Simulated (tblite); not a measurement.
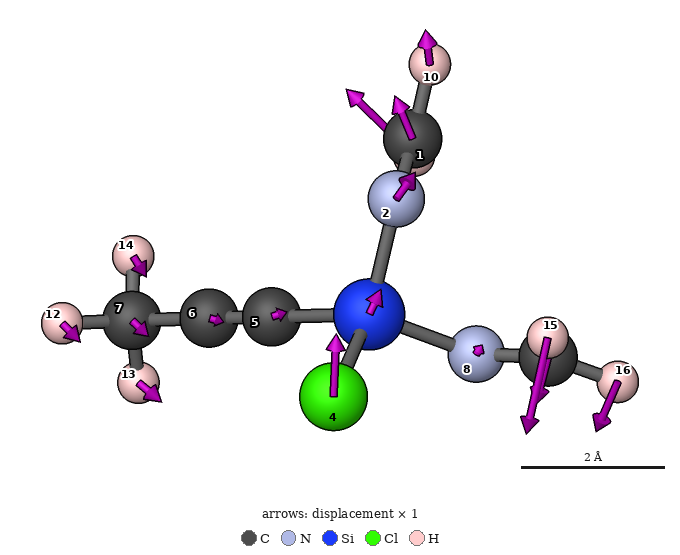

This is a relaxation of C₅H₇ClN₂Si. The starting structure is drawn; purple arrows show the displacements, at their true length. The two geometries are superimposed by the best rigid fit.

The picture is a ball-and-stick view, seen at a tilt.

Method: tblite, GFN2-xTB geometry optimisation, gas phase. 

Which element moves most?

Hydrogen: up to 1.43 Å, against 0.92 Å for chlorine.

What did the optimiser do to the structure, and how much energy did it gain?

Over 114 geometry steps the energy falls by 0.506 eV. The atom that moves furthest after the best rigid fit is an H atom (1.43 Å). Largest moves by element: H 1.43 Å, Cl 0.92 Å, C 0.74 Å, N 0.53 Å, Si 0.41 Å. Some distances before and after: C–N 1.287 → 1.248 Å, C–C 1.469 → 1.444 Å, C–H 1.108 → 1.094 Å, N–Si 1.743 → 1.731 Å. Bond angles that change, for instance: C–N–Si 116.0° → 132.3°, Si–N–C 116.0° → 130.9°, N–Si–Cl 110.8° → 103.6°. Among other motions, groups turn about N–Si by about 50°, N–Si by about 45°.

The GFN2-xTB geometry optimisation behind this (16 atoms in its input) took 1.8 s on one thread of Arm Neoverse N1, with a peak memory of 0.18 GiB. The host was shared, so the time is rough.
